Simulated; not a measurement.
# WSi2P4 bilayer (AB) in a perpendicular field

What dipole does a perpendicular field induce in the WSi2P4 bilayer (AB), and does the gap follow? A positive field points along +c.

Main program and level: unnamed code; plane-wave DFT, r2SCAN-D4, built-in PAW.

## 1. Starting point

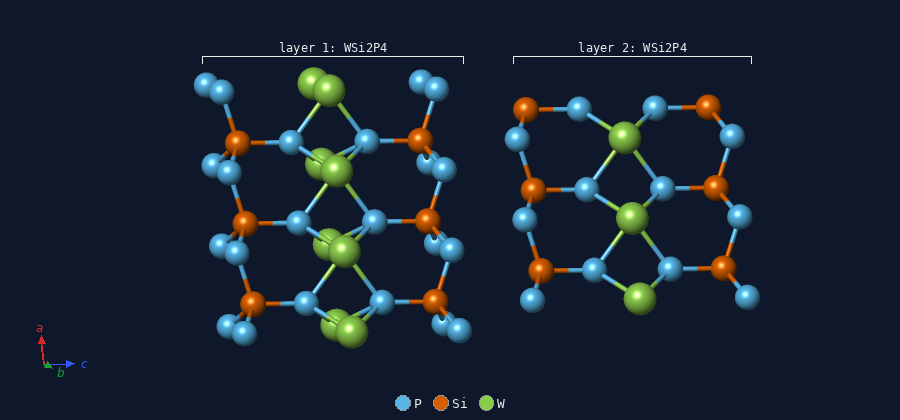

Start, viewed from the side, with the c axis across the page; phosphorus blue, silicon orange, tungsten green. 3×1×1 cells are drawn. Bonds to atoms that aren't drawn are left out. Some periodic images of atoms are drawn too.

The cell holds 14 atoms: 8 P, 4 Si and 2 W. Cell: a = 3.480 Å, b = 3.480 Å, c = 71.422 Å, α = 90.0°, β = 90.0°, γ = 120.0°. Regions: layer 1: WSi2P4, 7 atoms (4 P, 2 Si and 1 W); layer 2: WSi2P4, 7 atoms (4 P, 2 Si and 1 W). Vacuum lies along c.

## 2. Relaxation

The starting cell is a guess, so the in-plane lattice and the atoms are relaxed first, with the slab cut off from its images along the normal.

Input file input.yaml:

```yaml
crystal:
  lattice:
    - [3.48, 0.0, 0.0]
    - [-1.74, 3.0137684052, 0.0]
    - [0.0, 0.0, 71.4221013819]
  atoms:
    - { symbol: P, position: [0.0, 0.0, 0.358432467] }
    - { symbol: Si, position: [0.3333333333, 0.6666666667, 0.3674554127] }
    - { symbol: P, position: [0.3333333333, 0.6666666667, 0.3969980887] }
    - { symbol: W, position: [0.0, 0.0, 0.4180152189] }
    - { symbol: P, position: [0.3333333333, 0.6666666667, 0.4390323491] }
    - { symbol: Si, position: [0.3333333333, 0.6666666667, 0.4685750251] }
    - { symbol: P, position: [0.0, 0.0, 0.4775979708] }
    - { symbol: P, position: [0.3333333333, 0.6666666667, 0.5224020292] }
    - { symbol: Si, position: [0.6666666667, 0.3333333333, 0.5314249749] }
    - { symbol: P, position: [0.6666666667, 0.3333333333, 0.5609676509] }
    - { symbol: W, position: [0.3333333333, 0.6666666667, 0.5819847811] }
    - { symbol: P, position: [0.6666666667, 0.3333333333, 0.6030019113] }
    - { symbol: Si, position: [0.6666666667, 0.3333333333, 0.6325445873] }
    - { symbol: P, position: [0.3333333333, 0.6666666667, 0.641567533] }
  periodic: [true, true, false]
kpoints:
  mp_grid: { grid: [12, 12, 1] }
hamiltonian:
  xc: r2scan
  dispersion: d4
scf:
  occupations: { method: fermi_dirac, width: 0.05 }
  convergence: { dr2_threshold: 1.0e-09 }
relax:
  f_tol: 0.004
  max_steps: 90
  cell: {}
output:
  write_potential: true
  write_density: true
  volumetric_format: npy
```

The run is started by

```console
dft run input.yaml --threads 4 --pin off --max-ram 12288MiB --backend cpu --events-out ev --progress --plain --runs-dir out
```

Numbers of over 12 decimals in the logs are rounded to 6 here.

Log:

```text
Warning: relax.cell: scf.convergence.dr2_threshold = 1e-9 eV is looser than the 1.5327760974e-10 eV advised for a relaxation that steers and ends on the stress (1e-10 eV for each atom of the cell: 14, times the square of relax.cell.stress_2d_tol = 0.05 N/m over 30.2 Å (the atoms' height at the walk's start and 5 Å past either face), 1.654e-2 GPa, over a crystal's default 0.05). What an SCF threshold leaves in a stress goes as its square root, and in the free energy as the threshold itself, and one threshold admits the most on a small cell: [figures from the program's tests cut] Set scf.convergence.dr2_threshold to 1.5327760974e-10 eV or tighter. [rest of the remark cut]
Engine: dft, aarch64-unknown-linux-gnu
Pseudopotentials: kind: paw
Pseudopotential: P, paw, valence charge 5, recommended cutoff 500 eV (meta_gga), P.paw
Pseudopotential: Si, paw, valence charge 4, recommended cutoff 500 eV (meta_gga), Si.paw
Pseudopotential: W, paw, valence charge 14, recommended cutoff 500 eV (meta_gga), W.paw
Functional definition: r2SCAN
  parameter k0 = 0.174
  parameter k1 = 0.065
  parameter a1 = 4.9479
  exchange = r2scan_x(k0 = k0, k1 = k1, a1 = a1)
  correlation = r2scan_c
Crystal: 14 atoms, lattice volume = 749.069 Å³
Basis set: ecut = 500 eV, 19101 PW (Γ), exchange–correlation on 108×108×2160 points (64 copies of the dense FFT grid, shifted against one another)
Bands: 56, of which v1, the nominal top of the filled ones, is band 42 counted from 1 (41 counted from 0)
Symmetry: 6 space group operations
Space group: P3m1 (ITA 156), of the structure as read, at distance tolerance 9.1e-5 Å
k-points: 19 of 144 (time reversal used)
Non-local potential: P, projectors of the file, l = 0: 2, l = 1: 2, l = 2: 2
Non-local potential: Si, projectors of the file, l = 0: 2, l = 1: 2, l = 2: 2
Non-local potential: W, projectors of the file, l = 0: 3, l = 1: 2, l = 2: 2, l = 3: 1
PAW form: soft (Blöchl's): semilocal exchange-correlation on the pseudo side does not see the compensation charge
PAW frozen core: P, regenerated for the run's functional (the file was generated under x = pbe(κ = 0.804, μ = 0.219515), c = pbe(β = 0.066725))
PAW frozen core: Si, regenerated for the run's functional (the file was generated under x = pbe(κ = 0.804, μ = 0.219515), c = pbe(β = 0.066725))
PAW frozen core: W, regenerated for the run's functional (the file was generated under x = pbe(κ = 0.804, μ = 0.219515), c = pbe(β = 0.066725))
PAW one-centre angular grid: P, 302 points (default); XC on 160 Gauss nodes
PAW one-centre angular grid: Si, 302 points (default); XC on 160 Gauss nodes
PAW one-centre angular grid: W, 590 points (default); XC on 160 Gauss nodes
Initial density: superposition of atomic densities (neutral atoms: chi_scale 0, normalization atom), corrected by the library's trained network
Initial wavefunctions: pseudopotential atomic-orbital guess
Functional: x = r2scan, c = r2scan; τ floored in thin density (d = 2e-4 eV/Å³)
SCF iter   1: F=—  HF=-29426.828977 eV  |F-HF|=—  |Δ(HF+E_count)|=         —  Δρ=6.15e-3  dr2=2.75e0  dr2_τ=2.91e-1  ethr=1.77e-3  ⟨swp⟩=14.3  Hψ=8459  notcnv=0  defer=17
preconditioner: auto → Resta (q_TF=auto, 1.895 Å⁻¹)  ε∞=2.6  [insulator: Δε(μ)=0.529 eV  Ē_g=8.780 eV  σ=0.050 eV  W_gap=0.99  n_scr=42 (ndim 8)  ℏωp=11.2 eV  f_vac=0.660  D(μ)=0.01/eV (n_scr^D=0)  ε∞_Penn≈2.6  vacuum switching on, ρ_ref=5.6e-3 e/Å³]
SCF iter   2: F=—  HF=-29427.174597 eV  |F-HF|=—  |Δ(HF+E_count)|=   3.46e-1  Δρ=9.73e-3  dr2=5.99e0  dr2_τ=1.66e-1  ethr=1.77e-3  ⟨swp⟩=5.3  Hψ=2313  notcnv=0  defer=100
preconditioner: auto → LDOS  [metal: Δε(μ)=0.058 eV  Ē_g=8.874 eV  σ=0.050 eV  W_gap=0.27  n_scr=42 (ndim 8)  ℏωp=11.2 eV  f_vac=0.660  D(μ)=2.51/eV (n_scr^D=16)  β→1.0]
SCF iter   3: F=—  HF=-29426.743346 eV  |F-HF|=—  |Δ(HF+E_count)|=   4.31e-1  Δρ=3.00e-3  dr2=2.73e-1  dr2_τ=2.18e-3  ethr=1.77e-3  ⟨swp⟩=3.2  Hψ=1557  notcnv=0  defer=106
SCF iter   4: F=—  HF=-29426.748481 eV  |F-HF|=—  |Δ(HF+E_count)|=   5.14e-3  Δρ=1.39e-3  dr2=4.39e-2  dr2_τ=2.32e-3  ethr=3.25e-4  ⟨swp⟩=4.1  Hψ=2343  notcnv=0  defer=106
SCF iter   5: F=—  HF=-29426.738916 eV  |F-HF|=—  |Δ(HF+E_count)|=   9.57e-3  Δρ=4.94e-4  dr2=1.77e-2  dr2_τ=7.08e-5  ethr=5.23e-5  ⟨swp⟩=2.7  Hψ=1926  notcnv=0  defer=106
SCF iter   6: F=—  HF=-29426.737243 eV  |F-HF|=—  |Δ(HF+E_count)|=   1.67e-3  Δρ=2.40e-4  dr2=2.50e-3  dr2_τ=2.13e-5  ethr=2.10e-5  ⟨swp⟩=2.8  Hψ=1635  notcnv=0  defer=106
SCF iter   7: F=—  HF=-29426.737128 eV  |F-HF|=—  |Δ(HF+E_count)|=   1.15e-4  Δρ=8.24e-5  dr2=3.48e-4  dr2_τ=5.63e-6  ethr=2.97e-6  ⟨swp⟩=3.3  Hψ=1908  notcnv=0  defer=106
SCF iter   8: F=—  HF=-29426.737124 eV  |F-HF|=—  |Δ(HF+E_count)|=   3.90e-6  Δρ=4.37e-5  dr2=1.50e-4  dr2_τ=4.94e-7  ethr=4.14e-7  ⟨swp⟩=2.9  Hψ=1899  notcnv=0  defer=106
SCF iter   9: F=—  HF=-29426.737105 eV  |F-HF|=—  |Δ(HF+E_count)|=   1.95e-5  Δρ=1.83e-5  dr2=7.51e-6  dr2_τ=7.95e-8  ethr=1.79e-7  ⟨swp⟩=2.6  Hψ=1506  notcnv=0  defer=106
SCF iter  10: F=—  HF=-29426.737330 eV  |F-HF|=—  |Δ(HF+E_count)|=   2.25e-4  Δρ=4.60e-6  dr2=1.48e-6  dr2_τ=2.52e-8  ethr=8.95e-9  ⟨swp⟩=3.3  Hψ=2301  notcnv=0  defer=106
SCF iter  11: F=—  HF=-29426.737329 eV  |F-HF|=—  |Δ(HF+E_count)|=   1.36e-7  Δρ=1.77e-6  dr2=9.35e-8  dr2_τ=3.61e-9  ethr=1.76e-9  ⟨swp⟩=2.9  Hψ=1835  notcnv=0  defer=106
SCF iter  12: F=—  HF=-29426.737329 eV  |F-HF|=—  |Δ(HF+E_count)|=   2.29e-9  Δρ=6.88e-7  dr2=1.08e-8  dr2_τ=1.77e-10  ethr=1.11e-10  ⟨swp⟩=3.4  Hψ=2182  notcnv=0  defer=106
SCF iter  13: F=—  HF=-29426.737329 eV  |F-HF|=—  |Δ(HF+E_count)|=   2.12e-9  Δρ=3.55e-7  dr2=2.59e-9  dr2_τ=1.02e-10  ethr=1.28e-11  ⟨swp⟩=3.3  Hψ=2177  notcnv=0  defer=106
SCF iter  14: F=-29426.737329 eV  HF=-29426.737329 eV  |F-HF|=4.22e-10  |Δ(HF+E_count)|=  1.09e-10  Δρ=1.76e-7  dr2=2.59e-10  dr2_τ=5.37e-12  ethr=1.19e-12  ⟨swp⟩=12.6  Hψ=8773  notcnv=0
SCF 1 converged in 14 iterations: F = -29426.737329 eV  dr2 = 2.59e-10
  greatest PAW one-centre occupation: 0.999 electrons in one spin orbital (limit 2), on the W atom at site 10 (counted from 0), in its partial waves of l = 0
relax step   1: F+E_penalty+E_count = -29426.73732941 eV  Δ(F+E_penalty+E_count) = +0.000e0 eV  max|allowed force component| = 3.717e0 eV/Å  Δτ_max = 0.0000 Å  P = +12.952 N/m  Ω = 749.069 Å³  fix = [c, alpha, beta]  reactions: c +0.000 N/m  (14 SCF iters, accepted)
Crystal: 14 atoms, lattice volume = 744.914 Å³
Basis set: ecut = 500 eV, 18981 PW (Γ), exchange–correlation on 108×108×2160 points (64 copies of the dense FFT grid, shifted against one another)
Initial density: handed on by an earlier stage of this run
[...]
relax step   6: F+E_penalty+E_count = -29430.33244449 eV  Δ(F+E_penalty+E_count) = -1.669e-2 eV  max|allowed force component| = 9.658e-2 eV/Å  Δτ_max = 0.0794 Å  P = +0.239 N/m  Ω = 731.849 Å³  energy of the carried Pulay correction = +9.487e-4 eV  fix = [c, alpha, beta]  reactions: c +0.000 N/m  (14 SCF iters, accepted)
[...]
relax step   7: F+E_penalty+E_count = -29430.33654390 eV  Δ(F+E_penalty+E_count) = -4.099e-3 eV  max|allowed force component| = 5.560e-3 eV/Å  Δτ_max = 0.0484 Å  P = -0.021 N/m  Ω = 732.443 Å³  energy of the carried Pulay correction = +9.157e-4 eV  fix = [c, alpha, beta]  reactions: c -0.000 N/m  (13 SCF iters, accepted)
[...]
relax step   8: F+E_penalty+E_count = -29430.33724776 eV  Δ(F+E_penalty+E_count) = -7.039e-4 eV  max|allowed force component| = 6.833e-3 eV/Å  Δτ_max = 0.0296 Å  P = -0.003 N/m  Ω = 732.139 Å³  energy of the carried Pulay correction = +9.326e-4 eV  fix = [c, alpha, beta]  reactions: c -0.000 N/m  (13 SCF iters, accepted)
[...]
relax step   9: F+E_penalty+E_count = -29430.33728236 eV  Δ(F+E_penalty+E_count) = -3.460e-5 eV  max|allowed force component| = 1.206e-3 eV/Å  Δτ_max = 0.0074 Å  P = -0.009 N/m  Ω = 732.132 Å³  energy of the carried Pulay correction = +9.330e-4 eV  fix = [c, alpha, beta]  reactions: c -0.000 N/m  (11 SCF iters, accepted)
Initial wavefunctions: pseudopotential atomic-orbital guess (no wavefunctions were taken with the density)
iter 1 solved again at ethr=2.51e-7 eV; its pass at ethr=3.10e-3 eV (dr2=2.11e-4 eV) is discarded
SCF iter   1: F=—  HF=-29430.336144 eV  |F-HF|=—  |Δ(HF+E_count)|=         —  Δρ=1.82e-5  dr2=2.62e-7  dr2_τ=3.29e-6  ethr=2.51e-7  ⟨swp⟩=7.0  Hψ=14482  notcnv=0
SCF iter   2: F=—  HF=-29430.336362 eV  |F-HF|=—  |Δ(HF+E_count)|=   2.18e-4  Δρ=9.29e-6  dr2=7.21e-8  dr2_τ=9.09e-8  ethr=3.12e-10  ⟨swp⟩=5.1  Hψ=3573  notcnv=0
SCF iter   3: F=—  HF=-29430.336362 eV  |F-HF|=—  |Δ(HF+E_count)|=   2.54e-7  Δρ=1.42e-6  dr2=6.48e-8  dr2_τ=4.62e-9  ethr=8.58e-11  ⟨swp⟩=3.2  Hψ=2382  notcnv=0
SCF iter   4: F=—  HF=-29430.336362 eV  |F-HF|=—  |Δ(HF+E_count)|=   7.21e-9  Δρ=4.71e-7  dr2=2.40e-9  dr2_τ=3.58e-10  ethr=7.71e-11  ⟨swp⟩=2.4  Hψ=1388  notcnv=0
SCF iter   5: F=-29430.336362 eV  HF=-29430.336362 eV  |F-HF|=1.02e-10  |Δ(HF+E_count)|=  8.26e-10  Δρ=2.52e-7  dr2=4.04e-10  dr2_τ=6.26e-11  ethr=1.19e-12  ⟨swp⟩=20.2  Hψ=10387  notcnv=0
SCF 10 converged in 5 iterations: F = -29430.336362 eV  dr2 = 4.04e-10
relax step  10: F+E_penalty+E_count = -29430.33636233 eV  Δ(F+E_penalty+E_count) = +9.200e-4 eV  max|allowed force component| = 1.214e-3 eV/Å  Δτ_max = 0.0000 Å  P = -0.011 N/m  Ω = 732.132 Å³  fix = [c, alpha, beta]  reactions: c -0.000 N/m  stress off target by 1.09e-2 N/m on what of the cell is left free  SCF on the basis re-selected at this cell (its energy is not comparable with the rows above)  (5 SCF iters)
basis re-selected at this cell: Δ(F+E_penalty+E_count) = +9.200e-4 eV, ΔP = -0.002 N/m vs the last step (what re-selecting the basis moved, of the pressure what is left beyond the Pulay correction that the steps carried, after the strain that the cell walked since its last selection, with what the two solves' SCF thresholds leave and, on support functions, any second-order correction that the steps lacked; it is no m [...]
WARN: The output density's exchange-correlation potential varies sharply where the density is thin. Do not read a vacuum level from v_tot or v_xc, or from such a field of the output density. On a cell that repeats whose density bears no net charge and no dipole along the vacuum's axis use v_es (v_loc + v_h of the components); under efield.dipole_correction with no amplitude use v_es + v_field, which holds any externa [...]
SCF converged after 5 iterations
Free energy (F): -29430.336362 eV
Harris-Foulkes:  -29430.336362 eV  (|F-HF|=1.02e-10)
Internal energy: -29430.336356 eV  (E = F + TS)
E sigma→0 (E₀):  -29430.336359 eV
Entropy (-TS):   -0.000006 eV (-0.000 meV/atom)
Fermi energy:    -4.916399 eV
--- Per-component energies (eV) ---
  E_band       = -1614.711273
  E_kinetic    = 1640.140659
  E_local      = -616109.077048  (includes V_loc(G=0)·N_el)
  E_nonlocal   = 369.149517
  E_hartree    = 307007.739509
  E_xc         = -1177.492895
  E_vxc        = -1249.220637  (∫ρ·V_xc dr)
  E_paw        = -23871.580935  (= ΣΔE_a)
  E_vpaw       = -340.406067  (= ΣTr[D̂ρ^β])
  E_aug_tail   = -0.000075  (compensation charges beyond the density's cutoff)
  E_vtau       = 59.230967  (kinetic-family band-sum trace: ∫τ·v_τ [+ j·A + Jᵃ·Aᵃ] dr)
  E_ewald      = 302714.947957
  E_disp       = -1.954678  (pairwise vdW)
  E_core_change = -2.208367  (= ΣΔE_core)
  E_smearing   = -0.000006  (= −TS)
  E_closure    = -0.000000  (closes the sum)
  Σ components = -29430.336362   (vs F -29430.336362, Δ=0.00e0)
--- Forces (eV/Å), atoms counted from 1 ---
  atom   1  P      0.00000000    -0.00000000     0.00091360
  atom   2  Si    -0.00000000     0.00000000    -0.00116889
  atom   3  P      0.00000000    -0.00000000     0.00043981
  atom   4  W      0.00000000    -0.00000000     0.00023972
  atom   5  P      0.00000000    -0.00000000    -0.00065415
  atom   6  Si    -0.00000000     0.00000000     0.00084680
  atom   7  P     -0.00000000    -0.00000000    -0.00094427
  atom   8  P     -0.00000000    -0.00000000     0.00076176
  atom   9  Si     0.00000000     0.00000000    -0.00069875
  atom  10  P      0.00000000    -0.00000000     0.00052274
  atom  11  W     -0.00000000    -0.00000000    -0.00014174
  atom  12  P      0.00000000    -0.00000000    -0.00040395
  atom  13  Si     0.00000000     0.00000000     0.00121387
  atom  14  P      0.00000000    -0.00000000    -0.00092744
  max |Σ_I F_I| component: 9.09e-7 eV/Å
--- 2D stress c σ (N/m, compression-positive) ---
       -0.010856       0.000000      -0.000000
        0.000000      -0.010856      -0.000000
       -0.000000      -0.000000      -0.000000
  P = ½ c Tr σ = -0.0109 N/m
--- Band table (eV; the first three rows and the last of 19) ---
  k-point 0: bands = [... 38 lower, -6.4053, -6.4053, -5.7849, -5.4497, -2.6143, -2.6143, -2.5935, -2.5935, ... 10 higher]
  k-point 1: bands = [... 38 lower, -6.5798, -6.3374, -5.7684, -5.5036, -2.7925, -2.7556, -2.6175, -2.5474, ... 10 higher]
  k-point 2: bands = [... 38 lower, -6.7205, -6.4535, -5.9241, -5.7917, -3.2012, -3.0840, -3.0643, -2.9113, ... 10 higher]
  k-point 18: bands = [... 38 lower, -6.5880, -6.5668, -5.3958, -5.3733, -4.4659, -4.4493, -3.7825, -3.6761, ... 10 higher]
  the weakly bound empty levels are not read free of the cell's end (no_gap_told)
--- Relaxed structure (9 steps of the walk, 9 accepted, 1 SCFs on fresh bases) ---
  F+E_penalty+E_count = -29430.33636233 eV   max|allowed force component| = 1.214e-3 eV/Å   (the final SCF, on the basis selected at the relaxed cell)
  cell:  # Å, volume = 732.1324 Å³
    - [3.440434, 0.0, 0]
    - [-1.720217, 2.979503, 0]
    - [0, 0, 71.4221013819]
  atoms:
    - { symbol: P, position: [2.2923404296783617e-17, -7.55253754890837e-19, 0.345681] }
    - { symbol: Si, position: [0.333333, 0.666667, 0.359908] }
    - { symbol: P, position: [0.333333, 0.666667, 0.391328] }
    - { symbol: W, position: [3.1984683128193487e-17, -7.5525375489084265e-19, 0.411228] }
    - { symbol: P, position: [0.333333, 0.666667, 0.431134] }
    - { symbol: Si, position: [0.333333, 0.666667, 0.462540] }
    - { symbol: P, position: [4.101659326243711e-17, -7.552537548908395e-19, 0.476757] }
    - { symbol: P, position: [0.333333, 0.666667, 0.523250] }
    - { symbol: Si, position: [0.666667, 0.333333, 0.537458] }
    - { symbol: P, position: [0.666667, 0.333333, 0.568869] }
    - { symbol: W, position: [0.333333, 0.666667, 0.588769] }
    - { symbol: P, position: [0.666667, 0.333333, 0.608670] }
    - { symbol: Si, position: [0.666667, 0.333333, 0.640090] }
    - { symbol: P, position: [0.333333, 0.666667, 0.654317] }
```

Elapsed: 11 min, on 4 threads of Arm Neoverse V2, shared host; peak memory 3 GiB.

Relaxation path:

| step | energy less that of the first step (eV) | largest force component (eV/Å) | volume (Å³) |
| --- | --- | --- | --- |
| 1 | 0.0000 | 3.7171 | 749.07 |
| 2 | -3.0126 | 1.2723 | 744.91 |
| 3 | -3.3705 | 0.3587 | 735.62 |
| 4 | -3.5201 | 0.1574 | 737.88 |
| 5 | -3.5784 | 0.2141 | 730.91 |
| 6 | -3.5951 | 0.0966 | 731.85 |
| 7 | -3.5992 | 0.0056 | 732.44 |
| 8 | -3.5999 | 0.0068 | 732.14 |
| 9 | -3.6000 | 0.0012 | 732.13 |
| 10* | -3.5990 | 0.0012 | 732.13 |

Relaxation steps marked * repeat the geometry before them on a plane-wave basis chosen anew for their cell, so energy and pressure can jump there.

The run keeps the 6 symmetry operations that it works with, so distortions that break them were not tested.

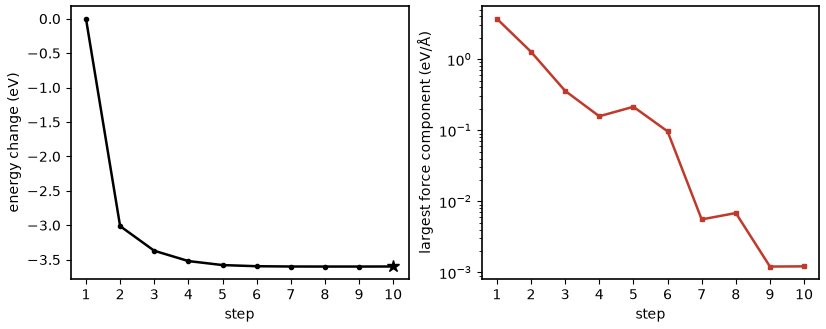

Energy and largest force along the relaxation. Stars mark steps on a basis chosen anew.

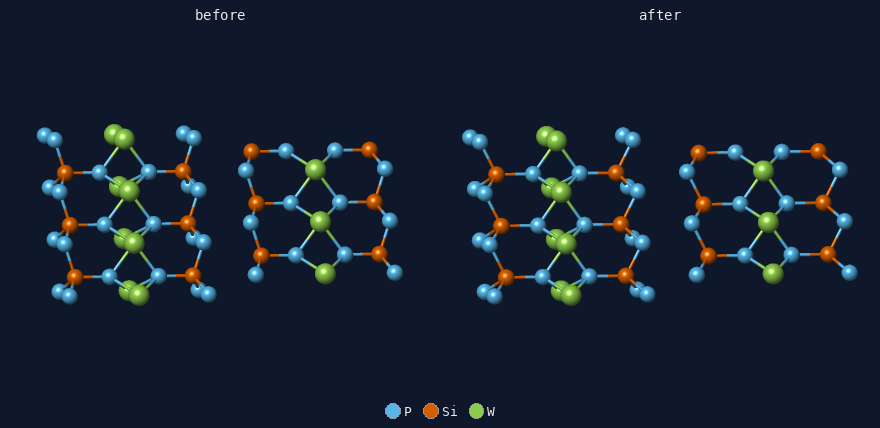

Before and after, at one scale. Bonds to atoms that aren't drawn are left out.

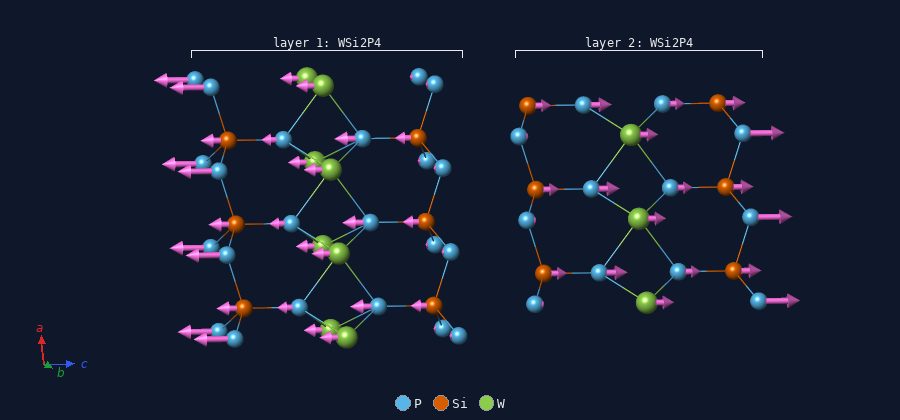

Displacements in the relaxation, exaggerated, measured against the changing cell; the longest in the cell stands for 0.91 Å. Bonds to atoms that aren't drawn are left out. 3×1×1 cells are drawn. Some periodic images of atoms are drawn too.

| cell as run | before | after | change |
| --- | --- | --- | --- |
| a (Å) | 3.480 | 3.440 | -1.1 % |
| b (Å) | 3.480 | 3.440 | -1.1 % |

The atoms that moved most (Å, along periodic axes as changes of fractional coordinates times the final cell, across vacuum about the mean position):

| atom | dx | dy | dz | length |
| --- | --- | --- | --- | --- |
| P1 | 0.000 | 0.000 | -0.911 | 0.911 |
| P14 | 0.000 | 0.000 | 0.911 | 0.911 |
| P10 | 0.000 | 0.000 | 0.564 | 0.564 |
| P5 | 0.000 | 0.000 | -0.564 | 0.564 |
| Si2 | 0.000 | 0.000 | -0.539 | 0.539 |
| Si13 | 0.000 | 0.000 | 0.539 | 0.539 |
| W4 | 0.000 | 0.000 | -0.485 | 0.485 |
| W11 | 0.000 | 0.000 | 0.485 | 0.485 |

The lattice constant a goes from 3.480 to 3.440 Å.

[end of part 1 of 4]

[Logs are printed without paths, hosts, clocks, repeated set-up lines and the standing remarks that a program may print on its own settings, such as how far it seeks lower states.]

[Hosts, paths, dates, database ids (printed as entryN), source tags and the programs' standing remarks are cut or masked in the printed files.]

[Maps of the electrostatic potential energy from the program leave out the sawtooth potential of an applied field or a dipole correction, so their vacuum need not be flat; planar profiles and work functions include it.]
